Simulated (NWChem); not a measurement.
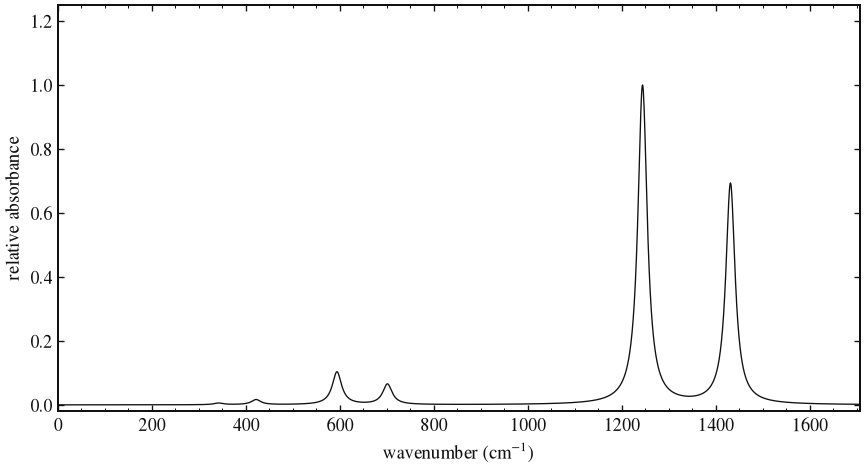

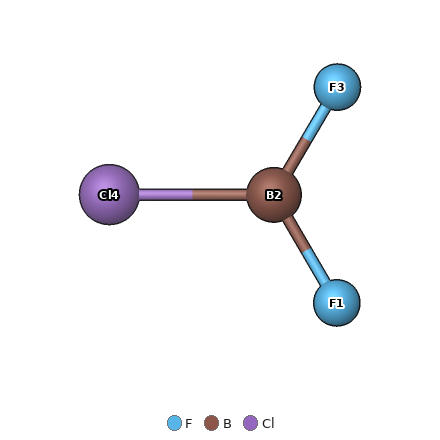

Infrared spectrum of BClF₂, SMILES FB(F)Cl. Unscaled harmonic wavenumbers and double-harmonic intensities, PBE0/6-31+G(d), NWChem, at a geometry relaxed at this level, isolated molecule. Lorentzian lines of 24 cm⁻¹ full width. Close modes add up in the curve.

Q: Which lines are the most intense?

A: 1244.4 cm⁻¹ (534.4 km/mol), 1431.5 cm⁻¹ (369.6 km/mol) and 594.0 cm⁻¹ (54.9 km/mol).

Q: List the modes.

A:
```tsv
cm⁻¹	km/mol
342.3	2.8
422.0	8.6
594.0	54.9
701.5	34.3
1244.4	534.4
1431.5	369.6
```

Note: double-zeta basis.

Cost: the NWChem run behind this (4 atoms in its input) took 1.8 min (wall time) on one thread of Intel Xeon Platinum 8488C (Sapphire Rapids). Command: `nwchem bclf2.nw > bclf2.out`. The host was shared with other jobs.
